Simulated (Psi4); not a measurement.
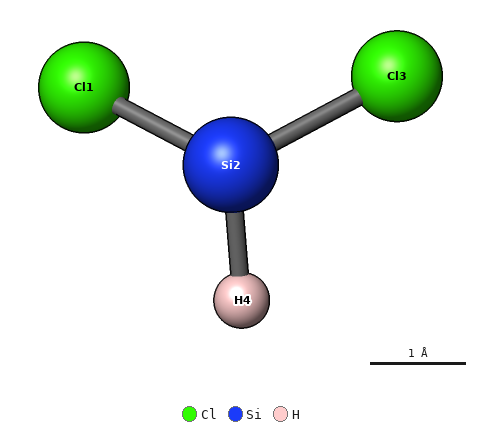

*The structure as given in the input (ball-and-stick view, seen at a tilt; atoms are numbered from 1 in the order of the input).*

Bond lengths as drawn: Cl–Si 2.04 Å and H–Si 1.48 Å.

**SiHCl2: geometry relaxation (part 1 of 4)**

- system: SiHCl2, multiplicity 2
- method: CAM-B3LYP/def2-SVP, UKS (Psi4 1.11)

Input (input.inp):
```
memory 1.6 GB

molecule geom {
  0 2
  Cl
  Si 1 r2
  Cl 2 r3 1 a3
  H 2 r4 3 a4 1 d4

  r2 = 2.040315
  r3 = 2.040214
  a3 = 110.1195
  r4 = 1.475546
  a4 = 108.49111
  d4 = 118.60252
  units angstrom
  symmetry c1
}

set {
  reference uks
  geom_maxiter 50
}

E = optimize('cam-b3lyp/def2-SVP')
```

Machine: 1 thread of Intel Xeon (Granite Rapids), 64 GiB of memory available, shared host.

Command:
```bash
psi4 -n 1 input.inp input.out
```

The program's output:
```
Psi4 1.11 release

gradient() will perform analytic gradient computation.

   => Loading Basis Set <=

    Name: DEF2-SVP
    Role: ORBITAL
    Keyword: BASIS

         ---------------------------------------------------------
                                   SCF
                              UKS Reference
                        1 Threads,   1525 MiB Core
         ---------------------------------------------------------

  ==> Geometry <==

    Molecular point group: c1
    Full point group: C1

    Geometry (in Angstrom), charge = 0, multiplicity = 2:

       Center              X                  Y                   Z               Mass
    ------------   -----------------  -----------------  -----------------  -----------------
         CL           0.012516929453     0.670375938987    -1.571918733041    34.968852682000
         SI           0.012516929453     0.670375938987     0.468396266959    27.976926534650
         CL           0.012516929453    -1.245338565299     1.170187620470    34.968852682000
         H           -1.216074716034     1.340237579248     0.936460311360     1.007825032230

  Running in c1 symmetry.

  Rotational constants: A =      0.53495  B =      0.08557  C =      0.07466 [cm^-1]
  Rotational constants: A =  16037.35610  B =   2565.40397  C =   2238.31867 [MHz]
  Nuclear repulsion =  180.463124264114299

  Charge       = 0
  Multiplicity = 2
  Electrons    = 49
  Nalpha       = 25
  Nbeta        = 24

  ==> Algorithm <==

  SCF Algorithm Type is DF.
  DIIS enabled.
  MOM disabled.
  Fractional occupation disabled.
  Guess Type is SAD.
  Energy threshold   = 1.00e-08
  Density threshold  = 1.00e-08
  Integral threshold = 1.00e-12

  ==> Primary Basis <==

  Basis Set: DEF2-SVP
    Blend: DEF2-SVP
    Number of shells: 27
    Number of basis functions: 59
    Number of Cartesian functions: 62
    Spherical Harmonics?: true
    Max angular momentum: 2

  ==> DFT Potential <==

   => LibXC <=

    Version 7.1.2

   => Composite Functional: CAM-B3LYP <=

    CAM-B3LYP Hyb-GGA Exchange-Correlation Functional

    Deriv               =              1
    GGA                 =           TRUE
    Meta                =          FALSE

    Exchange Hybrid     =           TRUE
    MP2 Hybrid          =          FALSE

   => Exchange Functionals <=

    0.3500         Becke 88 [omega = 0.3300]
    0.4600   Short-range recipe for B88 functional - erf [omega = 0.3300]

   => Exact (HF) Exchange <=

    0.4600            HF,LR [omega = 0.3300]
    0.1900               HF

   => Correlation Functionals <=

    0.1900   Vosko, Wilk & Nusair (VWN5)
    0.8100   Lee, Yang & Parr

   => LibXC Density Thresholds  <==

    XC_HYB_GGA_XC_CAM_B3LYP:  1.00E-14

   => Molecular Quadrature <=

    Radial Scheme          =       TREUTLER
    Pruning Scheme         =           NONE
    Nuclear Scheme         =       TREUTLER

    Blocking Scheme        =         OCTREE
    BS radius alpha        =              1
    Pruning alpha          =              1
    Radial Points          =             75
    Spherical Points       =            302
    Total Points           =          84846
    Total Blocks           =            706
    Max Points             =            256
    Max Functions          =             57
    Weights Tolerance      =       1.00E-15

   => Loading Basis Set <=

    Name: (DEF2-SVP AUX)
    Role: JKFIT
    Keyword: DF_BASIS_SCF

  ==> Integral Setup <==

  DFHelper Memory: AOs need 0.032 GiB; user supplied 1.005 GiB.
  SCF_SUBTYPE=INCORE selected. In-core MEM_DF algorithm will be used.
  Using in-core AOs.

  ==> MemDFJK: Density-Fitted J/K Matrices <==

    J tasked:                   Yes
    K tasked:                   Yes
    wK tasked:                  Yes
    Omega:                3.300E-01
    Memory [MiB]:              1028
    Algorithm:                 Core
    Schwarz Cutoff:           1E-12
    Mask sparsity (%):       2.3556
    Fitting Condition:        1E-10

   => Auxiliary Basis Set <=

  Basis Set: (DEF2-SVP AUX)
    Blend: DEF2-UNIVERSAL-JKFIT
    Number of shells: 120
    Number of basis functions: 402
    Number of Cartesian functions: 485
    Spherical Harmonics?: true
    Max angular momentum: 4

  Cached 100.0% of DFT collocation blocks in 0.113 [GiB].

  Minimum eigenvalue in the overlap matrix is 1.7684689159E-02.
  Reciprocal condition number of the overlap matrix is 4.9900020696E-03.
    Using symmetric orthogonalization.

  ==> Pre-Iterations <==

  SCF Guess: Superposition of Atomic Densities via on-the-fly atomic UHF (no occupation information).

   -------------------------
    Irrep   Nso     Nmo
   -------------------------
     A         59      59
   -------------------------
    Total      59      59
   -------------------------

  ==> Iterations <==

                           Total Energy        Delta E     RMS |[F,P]|

   @DF-UKS iter SAD: -1209.99630030997287   -1.21000e+03   0.00000e+00
   @DF-UKS iter   1: -1210.16088680461280   -1.64586e-01   3.40812e-03 ADIIS/DIIS
   @DF-UKS iter   2: -1210.17309540835981   -1.22086e-02   2.13754e-03 ADIIS/DIIS
   @DF-UKS iter   3: -1210.18090727368053   -7.81187e-03   3.85623e-04 ADIIS/DIIS
   @DF-UKS iter   4: -1210.18125236730589   -3.45094e-04   9.01508e-05 DIIS
   @DF-UKS iter   5: -1210.18128518652793   -3.28192e-05   2.49020e-05 DIIS
   @DF-UKS iter   6: -1210.18128827826445   -3.09174e-06   6.43471e-06 DIIS
   @DF-UKS iter   7: -1210.18128862687854   -3.48614e-07   1.91923e-06 DIIS
   @DF-UKS iter   8: -1210.18128864668074   -1.98022e-08   5.51854e-07 DIIS
   @DF-UKS iter   9: -1210.18128864873233   -2.05159e-09   1.24718e-07 DIIS
   @DF-UKS iter  10: -1210.18128864888058   -1.48248e-10   3.99260e-08 DIIS
   @DF-UKS iter  11: -1210.18128864889786   -1.72804e-11   1.07795e-08 DIIS
   @DF-UKS iter  12: -1210.18128864889854   -6.82121e-13   2.93951e-09 DIIS
  Energy and wave function converged.

  ==> Post-Iterations <==

   Electrons on quadrature grid:
      Nalpha   =   24.9999985119 ; deviation = -1.488e-06
      Nbeta    =   24.0000005528 ; deviation = 5.528e-07
      Ntotal   =   48.9999990647 ; deviation = -9.353e-07

   @Spin Contamination Metric:   1.852852977E-03
   @S^2 Expected:                7.500000000E-01
   @S^2 Observed:                7.518528530E-01
   @S   Expected:                5.000000000E-01
   @S   Observed:                5.000000000E-01

    Orbital Energies [Eh]
    ---------------------

    Alpha Occupied:

       1A   -101.581045     2A   -101.580997     3A    -66.261569
       4A     -9.537870     5A     -9.537843     6A     -7.305533
       7A     -7.305519     8A     -7.299481     9A     -7.299467
      10A     -7.298679    11A     -7.298665    12A     -5.429750
      13A     -3.793454    14A     -3.792434    15A     -3.789346
      16A     -0.935687    17A     -0.909378    18A     -0.614175
      19A     -0.482434    20A     -0.480950    21A     -0.441471
      22A     -0.405187    23A     -0.400492    24A     -0.390624
      25A     -0.285503

    Alpha Virtual:

      26A      0.061298    27A      0.063866    28A      0.106950
      29A      0.182680    30A      0.346876    31A      0.360146
      32A      0.392292    33A      0.416898    34A      0.433125
      35A      0.484208    36A      0.553779    37A      0.571348
      38A      0.647031    39A      0.705093    40A      0.771226
      41A      0.821783    42A      0.831955    43A      0.832350
      44A      0.833876    45A      0.840129    46A      0.877744
      47A      0.882639    48A      0.888113    49A      1.002728
      50A      1.009954    51A      1.023669    52A      1.041455
      53A      1.065733    54A      1.109062    55A      1.383222
      56A      1.394927    57A      1.631444    58A      1.661598
      59A      2.143735

    Beta Occupied:

       1A   -101.580224     2A   -101.580177     3A    -66.258208
       4A     -9.537058     5A     -9.537033     6A     -7.304172
       7A     -7.304159     8A     -7.298246     9A     -7.298228
      10A     -7.297784    11A     -7.297768    12A     -5.425357
      13A     -3.789769    14A     -3.787478    15A     -3.783501
      16A     -0.930352    17A     -0.904379    18A     -0.594672
      19A     -0.473732    20A     -0.472332    21A     -0.425616
      22A     -0.395963    23A     -0.394804    24A     -0.388686

    Beta Virtual:

      25A     -0.073260    26A      0.075636    27A      0.077701
      28A      0.122684    29A      0.189275    30A      0.350687
      31A      0.364266    32A      0.410595    33A      0.438309
      34A      0.455594    35A      0.514931    36A      0.574072
      37A      0.578312    38A      0.652851    39A      0.713206
      40A      0.780650    41A      0.825333    42A      0.835818
      43A      0.837919    44A      0.838817    45A      0.844701
      46A      0.884622    47A      0.890364    48A      0.893756
      49A      1.008428    50A      1.021310    51A      1.026961
      52A      1.048047    53A      1.071132    54A      1.114321
      55A      1.388145    56A      1.399804    57A      1.646284
      58A      1.674120    59A      2.157722

    Final Occupation by Irrep:
              A
    DOCC [    24 ]
    SOCC [     1 ]
    NA   [    25 ]
    NB   [    24 ]

  @DF-UKS Final Energy: -1210.18128864889854

   => Energetics <=

    Nuclear Repulsion Energy =            180.4631242641142990
    One-Electron Energy =               -2031.5972329417445508
    Two-Electron Energy =                 700.4604132113668129
    DFT Exchange-Correlation Energy =     -59.5075931826351550
    Empirical Dispersion Energy =           0.0000000000000000
    VV10 Nonlocal Energy =                  0.0000000000000000
    Total Energy =                      -1210.1812886488985441

  UHF NO Occupations:
  HONO-2 :   23  A 1.9998565
  HONO-1 :   24  A 1.9993988
  HONO-0 :   25  A 1.0000000
  LUNO+0 :   26  A 0.0006012
  LUNO+1 :   27  A 0.0001435
  LUNO+2 :   28  A 0.0001173
  LUNO+3 :   29  A 0.0000240

Computation Completed

Properties will be evaluated at   0.000000,   0.000000,   0.000000 [a0]

Properties computed using the SCF density matrix

 Multipole Moments:

 ------------------------------------------------------------------------------------
     Multipole            Electronic (a.u.)      Nuclear  (a.u.)        Total (a.u.)
 ------------------------------------------------------------------------------------

 L = 1.  Multiply by 2.5417464519 to convert [e a0] to [Debye]
 Dipole X            :          1.1246466           -1.1626769           -0.0380303
 Dipole Y            :         -1.4398460            1.7973867            0.3575407
 Dipole Z            :         -1.0058764            1.2558726            0.2499962
 Magnitude           :                                                    0.4379266

 ------------------------------------------------------------------------------------

	total time  =          3 seconds =       0.05 minutes

         ------------------------------------------------------------
                                   SCF GRAD
         ------------------------------------------------------------

  ==> Geometry <==

    Molecular point group: c1
    Full point group: C1

    Geometry (in Angstrom), charge = 0, multiplicity = 2:

       Center              X                  Y                   Z               Mass
    ------------   -----------------  -----------------  -----------------  -----------------
         CL           0.012516929453     0.670375938987    -1.571918733041    34.968852682000
         SI           0.012516929453     0.670375938987     0.468396266959    27.976926534650
         CL           0.012516929453    -1.245338565299     1.170187620470    34.968852682000
         H           -1.216074716034     1.340237579248     0.936460311360     1.007825032230

  Nuclear repulsion =  180.463124264114299

  ==> Basis Set <==

  Basis Set: DEF2-SVP
    Blend: DEF2-SVP
    Number of shells: 27
    Number of basis functions: 59
    Number of Cartesian functions: 62
    Spherical Harmonics?: true
    Max angular momentum: 2

  ==> DFJKGrad: Density-Fitted SCF Gradients <==

    Gradient:                    1
    J tasked:                  Yes
    K tasked:                  Yes
    wK tasked:                 Yes
    Omega:               3.300E-01
    Integrals threads:           1
    Memory [MiB]:             1144
    Schwarz Cutoff:          1E-12
    Fitting Condition:       1E-10

   => Auxiliary Basis Set <=

  Basis Set: (DEF2-SVP AUX)
    Blend: DEF2-UNIVERSAL-JKFIT
    Number of shells: 120
    Number of basis functions: 402
    Number of Cartesian functions: 485
    Spherical Harmonics?: true
    Max angular momentum: 4

   => Molecular Quadrature <=

    Radial Scheme          =       TREUTLER
    Pruning Scheme         =           NONE
    Nuclear Scheme         =       TREUTLER

    Blocking Scheme        =         OCTREE
    BS radius alpha        =              1
    Pruning alpha          =              1
    Radial Points          =             75
    Spherical Points       =            302
    Total Points           =          84846
    Total Blocks           =            706
    Max Points             =            256
    Max Functions          =             57
    Weights Tolerance      =       1.00E-15

  -Total Gradient:
     Atom            X                  Y                   Z
    ------   -----------------  -----------------  -----------------
       1       -0.000006740530    -0.000367358516     0.009041633785
       2       -0.005108556049    -0.005630157633    -0.003899045791
       3       -0.000008939964     0.008400307068    -0.003467355965
       4        0.004822280339    -0.002404830721    -0.001676743274

	total time  =          0 seconds =       0.00 minutes

    			-----------------------------------------

    			 OPTKING 3.0: for geometry optimizations

    			        with contributions from

    			-----------------------------------------

	                            ===> Fragment 1 <==

	 Z (Atomic Numbers)          Masses                          Geom
	      17.000000            34.968853          0.02365357  1.26682693 -2.97049590
	      14.000000            27.976927          0.02365357  1.26682693  0.88514066
	      17.000000            34.968853          0.02365357 -2.35334882  2.21133412
	       1.000000             1.007825         -2.29804816  2.53268197  1.76965352

	 - Coordinate -           - BOHR/RAD -       - ANG/DEG -
	 R(1,2)           =         3.855637           2.040315
	 R(2,3)           =         3.855446           2.040214
	 R(2,4)           =         2.788378           1.475546
	 B(1,2,3)         =         1.921948         110.119500
	 B(1,2,4)         =         1.893587         108.494531
	 B(3,2,4)         =         1.893527         108.491110
	 O(1,2,3,4)       =         0.969117          55.526317
	 O(3,2,1,4)       =        -0.969146         -55.527983
	 O(4,2,1,3)       =         0.983849          56.370404

	        --- Internal Coordinate Step in ANG or DEG, aJ/ANG or AJ/DEG ---
	-------------------------------------------------------------------------------
	           Coordinate      Previous         Force          Change          New
	           ----------      --------        ------          ------        ------
	               R(1,2)       2.04032        0.07458        0.01574       2.05606
	               R(2,3)       2.04021        0.07490        0.01581       2.05602
	               R(2,4)       1.47555        0.04673        0.01662       1.49217
	             B(1,2,3)     110.11950        0.00006        0.25465     110.37415
	             B(1,2,4)     108.49453       -0.00003       -0.15092     108.34361
	             B(3,2,4)     108.49111       -0.00003       -0.14767     108.34344
	           O(1,2,3,4)      55.52632       -0.00002       -0.03836      55.48795
	           O(3,2,1,4)     -55.52798        0.00002        0.03995     -55.48804
	           O(4,2,1,3)      56.37040        0.00003        0.17610      56.54650
	-------------------------------------------------------------------------------

	                                 ==> Convergence Check <==

	Measures of convergence in internal coordinates in au.

	Criteria marked as inactive (o), active & met (*), and active & unmet ( ).

	----------------------------------------------------------------------------------------------~
	   Step    Total Energy     Delta E     Max Force     RMS Force      Max Disp      RMS Disp   ~
	----------------------------------------------------------------------------------------------~
	  Convergence Criteria     1.00e-06 *    3.00e-04 *             o    1.20e-03 *             o~
	----------------------------------------------------------------------------------------------~
	     1   -1210.18128865   -1.21e+03      9.09e-03      4.69e-03 o    3.14e-02      1.77e-02 o  ~
	----------------------------------------------------------------------------------------------

Next Geometry in Ang
	Fragment 1 (Ang)

	   Cl   0.0143277968   0.6752892881  -1.5874247705
	   Si   0.0176993698   0.6707099937   0.4686271167
	   Cl   0.0143558085  -1.2582688615   1.1801410403
	    H  -1.2249069028   1.3479204716   0.9417820792

    Structure for next step:
    Molecular point group: c1
    Full point group: C1

    Geometry (in Angstrom), charge = 0, multiplicity = 2:

    CL
    SI            1          r2
    CL            2          r3      1          a3
    H             2          r4      3          a4      1          d4

    a3        =  110.3741501796
    a4        =  108.3434431296
    d4        =  118.4782803161
    r2        =    2.0560597511
    r3        =    2.0560210764
    r4        =    1.4921662101

gradient() will perform analytic gradient computation.
```

Cost: the Psi4 run behind this (4 atoms in its input) took 14 s on one thread of Intel Xeon 6975P-C (Granite Rapids). The machine was shared, so the time is rough.
